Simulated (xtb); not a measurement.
# [C6H12HgNO4]− (SMILES CC(=O)[O][Hg-]([O]C(C)=O)[N](C)C): a chain of runs, part 2 of 2

xtb 6.7.1 later snapshot. The steps go on from the part before.

### 3 The harmonic vibrations at GFN0-xTB (run 2)

Contents of .CHRG:

```
-1
```

Contents of .UHF:

```
0
```

Contents of start.xyz:

```xyz
24
start
Hg    -0.25940000    -0.34725600    -0.80259900
O     -2.73099100     0.52160100     0.76353900
C     -3.51840000     0.13462600    -0.10102800
C     -5.00913100     0.40994900     0.18976400
O     -3.28617000    -0.43753200    -1.16463300
H     -5.63039700    -0.17991600    -0.47775900
H     -5.20358800     1.46794300     0.02882000
H     -5.22752900     0.16515900     1.22561200
O      1.78743000    -2.57151600    -1.12699700
C      2.45405100    -2.22322500    -0.15489800
C      3.69872400    -3.09038100     0.13336900
O      2.28124700    -1.28176900     0.61775700
H      3.89331400    -3.10617100     1.20181800
H      4.55006900    -2.64720300    -0.37865900
H      3.53917700    -4.09747300    -0.24050400
N      0.56273900     1.73073400    -0.73882800
C     -0.10300600     2.23786500     0.44579800
C      1.97563800     1.56087500    -0.47410600
H      0.17149800     1.68079700     1.35010700
H     -1.18575000     2.21149100     0.30201400
H      0.19428200     3.27659300     0.60594300
H      2.48188300     1.23568800    -1.38417200
H      2.40188400     2.51415400    -0.15283600
H      2.16244600     0.83495600     0.33251800
```

Launch:

```bash
$ xtb start.xyz --hess --gfn 0 > out.txt 2> xtb.err
```

Log, cut to the lines that bear on the results:

```text
* xtb version 6.7.1
[...]
          :  # basis functions                  72          :
[...]
          :  # electrons                        68          :
[...]
 Zeroth order Hamiltonian       ...        0 min,  0.001 sec ( 16.402%)
[...]
         ::                     SUMMARY                     ::
         :::::::::::::::::::::::::::::::::::::::::::::::::::::
         :: total energy             -37.840182572468 Eh    ::
         :: gradient norm              0.000044832163 Eh/a0 ::
         :: HOMO-LUMO gap              0.980602207482 eV    ::
         ::.................................................::
         :: H0 energy                -36.726703272828 Eh    ::
         :: repulsion energy           0.381782197289 Eh    ::
         :: electrostat energy        -1.409955094713 Eh    ::
         :: -> Gsolv                   0.000000000000 Eh    ::
         ::    -> Gsasa                0.000000000000 Eh    ::
         ::    -> Gshift               0.000000000000 Eh    ::
         :: dispersion energy         -0.008885817740 Eh    ::
         :: short-range corr.         -0.076420584477 Eh    ::
         :: add. restraining           0.000000000000 Eh    ::
         :: total charge              -1.000000000000 e     ::
         :::::::::::::::::::::::::::::::::::::::::::::::::::::
[...]
        34        2.0000           -0.4064747             -11.0607 (HOMO)
        35                         -0.3704382             -10.0801 (LUMO)
[...]
 projected vibrational frequencies (cm⁻¹)
eigval :       -0.00    -0.00    -0.00     0.00     0.00     0.00
eigval :       15.25    15.70    18.72    24.91    28.15    37.66
eigval :       46.56    62.56    74.82    75.53   120.43   141.91
eigval :      153.11   158.11   158.31   178.82   186.48   202.41
eigval :      296.02   371.02   421.42   423.90   552.85   554.79
eigval :      591.71   593.00   818.91   819.77   942.30   942.85
eigval :      955.23   955.37   961.17  1000.50  1021.18  1047.32
eigval :     1148.25  1228.69  1233.88  1252.73  1321.15  1321.46
[...]
          | TOTAL ENERGY              -37.840182572468 Eh   |
          | TOTAL ENTHALPY            -37.645589212529 Eh   |
          | TOTAL FREE ENERGY         -37.715505596951 Eh   |
          | GRADIENT NORM               0.000044832163 Eh/α |
[...]
```

Standard error:

```text
normal termination of xtb
```

Run time: 0.84 s. Hardware: 1 thread of Arm Neoverse V1, shared host; peak memory 0.073 GiB.

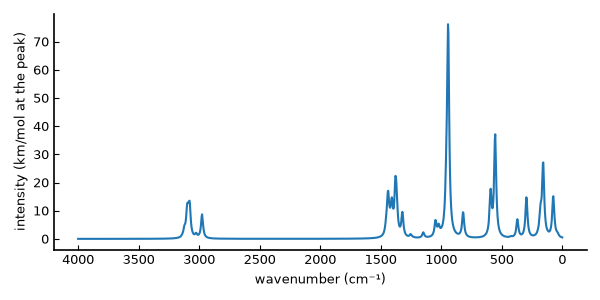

Harmonic infrared spectrum, unscaled, lines broadened by 10 cm⁻¹.

### 4 The harmonic vibrations at GFN0-xTB (H6, H7, H8, H13, H14, H15, H19, H20, H21, H22, H23, H24 given mass 2.0141 u) (run 3)

Contents of detailed.inp:

```
$hess
   isotope: 6,2.0141
   isotope: 7,2.0141
   isotope: 8,2.0141
   isotope: 13,2.0141
   isotope: 14,2.0141
   isotope: 15,2.0141
   isotope: 19,2.0141
   isotope: 20,2.0141
   isotope: 21,2.0141
   isotope: 22,2.0141
   isotope: 23,2.0141
   isotope: 24,2.0141
$end
```

Contents of geom.xyz:

```xyz
24
start
Hg    -0.259400    -0.347256    -0.802599
O     -2.730991     0.521601     0.763539
C     -3.518400     0.134626    -0.101028
C     -5.009131     0.409949     0.189764
O     -3.286170    -0.437532    -1.164633
H     -5.630397    -0.179916    -0.477759
H     -5.203588     1.467943     0.028820
H     -5.227529     0.165159     1.225612
O      1.787430    -2.571516    -1.126997
C      2.454051    -2.223225    -0.154898
C      3.698724    -3.090381     0.133369
O      2.281247    -1.281769     0.617757
H      3.893314    -3.106171     1.201818
H      4.550069    -2.647203    -0.378659
H      3.539177    -4.097473    -0.240504
N      0.562739     1.730734    -0.738828
C     -0.103006     2.237865     0.445798
C      1.975638     1.560875    -0.474106
H      0.171498     1.680797     1.350107
H     -1.185750     2.211491     0.302014
H      0.194282     3.276593     0.605943
H      2.481883     1.235688    -1.384172
H      2.401884     2.514154    -0.152836
H      2.162446     0.834956     0.332518
```

Launch:

```bash
$ xtb geom.xyz --gfn 0 --hess -I detailed.inp -c -1 --parallel 1 | tee xtb.out
```

Log, cut to the lines that bear on the results:

```text
* xtb version 6.7.1
[...]
          :  # basis functions                  72          :
[...]
          :  # electrons                        68          :
[...]
 Zeroth order Hamiltonian       ...        0 min,  0.001 sec ( 16.834%)
[...]
         ::                     SUMMARY                     ::
         :::::::::::::::::::::::::::::::::::::::::::::::::::::
         :: total energy             -37.840182572468 Eh    ::
         :: gradient norm              0.000044832163 Eh/a0 ::
         :: HOMO-LUMO gap              0.980602207482 eV    ::
         ::.................................................::
         :: H0 energy                -36.726703272828 Eh    ::
         :: repulsion energy           0.381782197289 Eh    ::
         :: electrostat energy        -1.409955094713 Eh    ::
         :: -> Gsolv                   0.000000000000 Eh    ::
         ::    -> Gsasa                0.000000000000 Eh    ::
         ::    -> Gshift               0.000000000000 Eh    ::
         :: dispersion energy         -0.008885817740 Eh    ::
         :: short-range corr.         -0.076420584477 Eh    ::
         :: add. restraining           0.000000000000 Eh    ::
         :: total charge              -1.000000000000 e     ::
         :::::::::::::::::::::::::::::::::::::::::::::::::::::
[...]
        34        2.0000           -0.4064747             -11.0607 (HOMO)
        35                         -0.3704382             -10.0801 (LUMO)
[...]
 projected vibrational frequencies (cm⁻¹)
eigval :       -0.00     0.00     0.00     0.00     0.00     0.00
eigval :       10.97    14.75    15.85    20.03    26.60    34.25
eigval :       44.87    58.03    69.71    70.99   103.78   121.37
eigval :      134.98   144.39   150.69   155.50   165.76   175.22
eigval :      260.57   314.86   383.41   386.54   481.23   483.27
eigval :      571.14   572.54   765.14   765.42   766.19   774.74
eigval :      778.49   778.75   797.57   809.70   811.33   842.61
eigval :      982.30  1001.09  1020.87  1023.52  1026.05  1028.95
[...]
          | TOTAL ENERGY              -37.840182572468 Eh   |
          | TOTAL ENTHALPY            -37.682034777990 Eh   |
          | TOTAL FREE ENERGY         -37.754854747300 Eh   |
          | GRADIENT NORM               0.000044832163 Eh/α |
[...]
```

Standard error:

```text
normal termination of xtb
```

Wall time 0.84 s (1 thread of Arm Neoverse V1, shared host); peak memory 0.073 GiB.

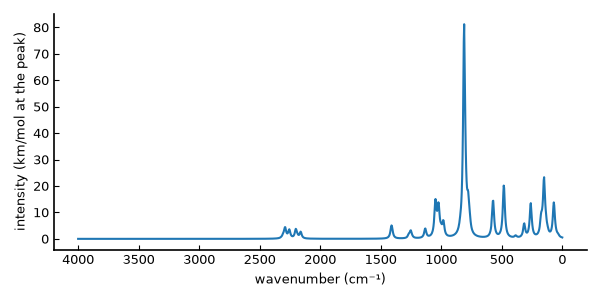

Harmonic infrared spectrum, unscaled, lines broadened by 10 cm⁻¹.

### 5 Vibrational wavenumbers at GFN0-xTB (H6 given mass 2.0141 u) (run 4)

Contents of xtb.inp:

```
$hess
   isotope: 6,2.0141
$end
```

Edit geom.xyz of step 4 so:

```diff
@@ -1,3 +1,3 @@
 24
-start
+C6H12HgNO4
 Hg    -0.259400    -0.347256    -0.802599
```

Launch:

```bash
$ xtb geom.xyz --hess -c -1 --gfn 0 -I xtb.inp --parallel 1 > xtb.out 2> xtb.err
```

Log, cut to the lines that bear on the results:

```text
* xtb version 6.7.1
[...]
          :  # basis functions                  72          :
[...]
          :  # electrons                        68          :
[...]
 Zeroth order Hamiltonian       ...        0 min,  0.001 sec ( 16.448%)
[...]
         ::                     SUMMARY                     ::
         :::::::::::::::::::::::::::::::::::::::::::::::::::::
         :: total energy             -37.840182572468 Eh    ::
         :: gradient norm              0.000044832163 Eh/a0 ::
         :: HOMO-LUMO gap              0.980602207482 eV    ::
         ::.................................................::
         :: H0 energy                -36.726703272828 Eh    ::
         :: repulsion energy           0.381782197289 Eh    ::
         :: electrostat energy        -1.409955094713 Eh    ::
         :: -> Gsolv                   0.000000000000 Eh    ::
         ::    -> Gsasa                0.000000000000 Eh    ::
         ::    -> Gshift               0.000000000000 Eh    ::
         :: dispersion energy         -0.008885817740 Eh    ::
         :: short-range corr.         -0.076420584477 Eh    ::
         :: add. restraining           0.000000000000 Eh    ::
         :: total charge              -1.000000000000 e     ::
         :::::::::::::::::::::::::::::::::::::::::::::::::::::
[...]
        34        2.0000           -0.4064747             -11.0607 (HOMO)
        35                         -0.3704382             -10.0801 (LUMO)
[...]
 projected vibrational frequencies (cm⁻¹)
eigval :       -0.00    -0.00     0.00     0.00     0.00     0.00
eigval :       13.47    15.57    18.65    24.87    28.02    37.65
eigval :       46.39    62.21    74.08    75.32   120.40   141.86
eigval :      150.46   157.01   157.86   178.29   186.39   202.39
eigval :      296.00   371.01   400.75   423.89   546.05   554.12
eigval :      585.88   591.72   778.12   819.77   838.78   927.90
eigval :      942.50   955.23   961.11  1000.50  1021.18  1047.32
eigval :     1148.19  1209.19  1229.57  1238.17  1240.64  1272.90
[...]
          | TOTAL ENERGY              -37.840182572468 Eh   |
          | TOTAL ENTHALPY            -37.648594277654 Eh   |
          | TOTAL FREE ENERGY         -37.718747443238 Eh   |
          | GRADIENT NORM               0.000044832163 Eh/α |
[...]
```

Standard error:

```text
normal termination of xtb
```

It took 0.85 s on 1 thread of Arm Neoverse V1, shared host; peak memory 0.073 GiB.

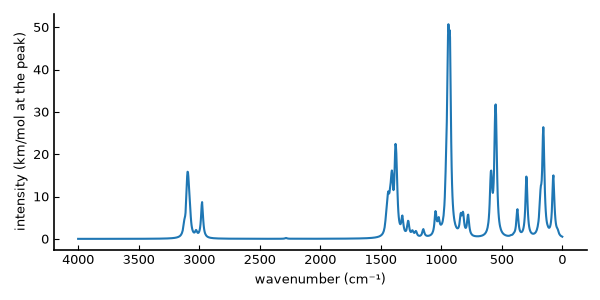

Harmonic infrared spectrum, unscaled, lines broadened by 10 cm⁻¹.

### 6 The harmonic vibrations at GFN0-xTB (H7, H21 given mass 2.0141 u) (run 5)

Contents of input.inp:

```
$hess
   isotope: 7,2.0141
   isotope: 21,2.0141
$end
```

geom.xyz is that of step 5.

Launch:

```bash
$ xtb geom.xyz --hess -c -1 --gfn 0 --input input.inp | tee geom.out
```

Log, cut to the lines that bear on the results:

```text
* xtb version 6.7.1
[...]
          :  # basis functions                  72          :
[...]
          :  # electrons                        68          :
[...]
 Zeroth order Hamiltonian       ...        0 min,  0.001 sec ( 16.641%)
[...]
         ::                     SUMMARY                     ::
         :::::::::::::::::::::::::::::::::::::::::::::::::::::
         :: total energy             -37.840182572468 Eh    ::
         :: gradient norm              0.000044832163 Eh/a0 ::
         :: HOMO-LUMO gap              0.980602207482 eV    ::
         ::.................................................::
         :: H0 energy                -36.726703272828 Eh    ::
         :: repulsion energy           0.381782197289 Eh    ::
         :: electrostat energy        -1.409955094713 Eh    ::
         :: -> Gsolv                   0.000000000000 Eh    ::
         ::    -> Gsasa                0.000000000000 Eh    ::
         ::    -> Gshift               0.000000000000 Eh    ::
         :: dispersion energy         -0.008885817740 Eh    ::
         :: short-range corr.         -0.076420584477 Eh    ::
         :: add. restraining           0.000000000000 Eh    ::
         :: total charge              -1.000000000000 e     ::
         :::::::::::::::::::::::::::::::::::::::::::::::::::::
[...]
        34        2.0000           -0.4064747             -11.0607 (HOMO)
        35                         -0.3704382             -10.0801 (LUMO)
[...]
 projected vibrational frequencies (cm⁻¹)
eigval :       -0.00    -0.00    -0.00     0.00     0.00     0.00
eigval :       13.24    15.58    18.48    24.84    28.03    37.05
eigval :       46.09    61.92    73.44    75.21   120.18   137.47
eigval :      150.50   152.52   157.74   170.27   178.51   202.14
eigval :      285.82   363.49   413.70   423.89   502.28   554.01
eigval :      591.58   591.66   788.59   819.75   840.77   854.76
eigval :      942.49   943.03   955.21   958.99  1003.81  1030.57
eigval :     1130.63  1207.54  1226.66  1239.18  1241.44  1265.24
[...]
          | TOTAL ENERGY              -37.840182572468 Eh   |
          | TOTAL ENTHALPY            -37.651567814758 Eh   |
          | TOTAL FREE ENERGY         -37.722007489122 Eh   |
          | GRADIENT NORM               0.000044832163 Eh/α |
[...]
```

Standard error:

```text
normal termination of xtb
```

Wall time 0.85 s (1 thread of Arm Neoverse V1, shared host); peak memory 0.073 GiB.

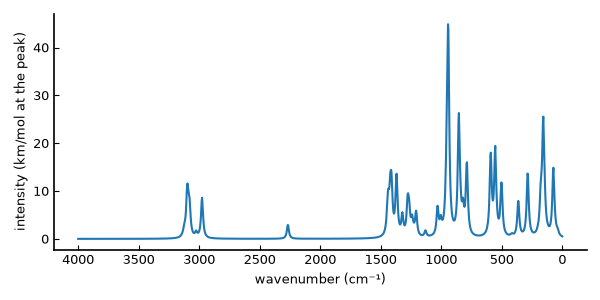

Harmonic infrared spectrum, unscaled, lines broadened by 10 cm⁻¹.

### 7 Summary of results

What follows sums up all 2 parts.

```
                                       quantity          value
       run 1, GFN0-xTB: total energy at the end   -37.84018 Eh
                   run 1, GFN0-xTB: HOMO energy      -11.06 eV
                   run 1, GFN0-xTB: LUMO energy      -10.08 eV
                 run 1, GFN0-xTB: HOMO–LUMO gap        0.98 eV
             run 1, GFN0-xTB: dispersion energy  -23.33 kJ/mol
run 1, GFN0-xTB: mean polarisability (D4 model)    134.4 bohr³
    run 2, GFN0-xTB: lowest harmonic wavenumber        15 cm⁻¹
   run 2, GFN0-xTB: highest harmonic wavenumber      3139 cm⁻¹
             run 2, GFN0-xTB: zero-point energy   458.4 kJ/mol
    run 3, GFN0-xTB: lowest harmonic wavenumber        11 cm⁻¹
   run 3, GFN0-xTB: highest harmonic wavenumber      2323 cm⁻¹
             run 3, GFN0-xTB: zero-point energy   359.3 kJ/mol
    run 4, GFN0-xTB: lowest harmonic wavenumber        13 cm⁻¹
             run 4, GFN0-xTB: zero-point energy   450.2 kJ/mol
             run 5, GFN0-xTB: zero-point energy   442.1 kJ/mol
```

The optimisation (run 1, GFN0-xTB) took 115 steps and changed the energy by -2.713 eV. All 66 modes (run 2, GFN0-xTB) are real, though the softest (15 cm⁻¹) is within numerical noise. All 66 modes (run 3, GFN0-xTB) are real, though the softest (11 cm⁻¹) is within numerical noise. All 66 modes (run 4, GFN0-xTB) are real, though the softest (13 cm⁻¹) is within numerical noise. All 66 modes (run 5, GFN0-xTB) are real, though the softest (13 cm⁻¹) is within numerical noise.
